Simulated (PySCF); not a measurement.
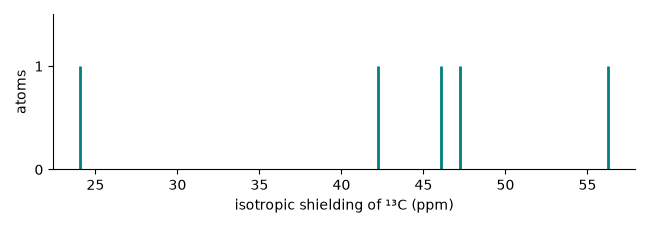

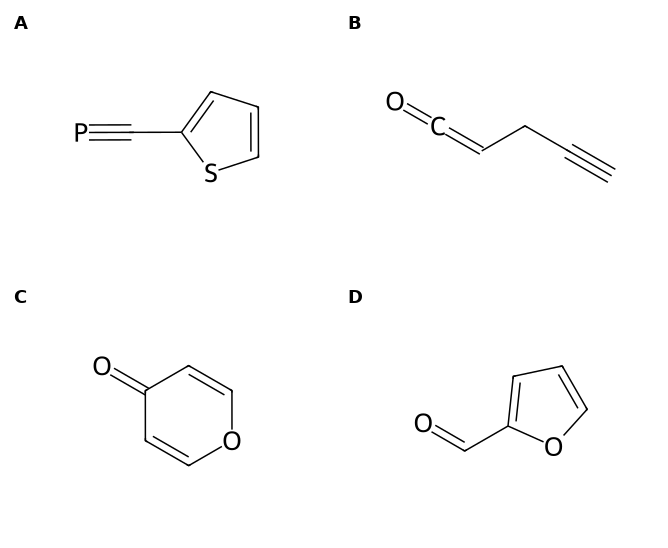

The sticks are computed shieldings of one of the molecules, for one fixed geometry (GFN2-xTB) with near-equal lines merged to their mean. Low shielding means a high chemical shift. Method: GIAO PBE0/pcSseg-1 NMR shielding, non-relativistic, gas phase (PySCF 2.14.0).

**Which molecule gives this pattern?**

A, `P#Cc1cccs1`. Its 5 C atoms give lines at 24.0, 42.2, 46.1, 47.3, 56.3 ppm.

The geometry is semi-empirical. Around P such bond lengths and angles can be off by a tenth of an ångström or more and by several degrees, and values that hang on the shape move with them.

Time and hardware: 4 timed runs behind this (PBE0/pcSseg-1 NMR shielding; inputs of 10 to 11 atoms) needed 7.9 to 18 s of wall time each, on one thread (processor not recorded).
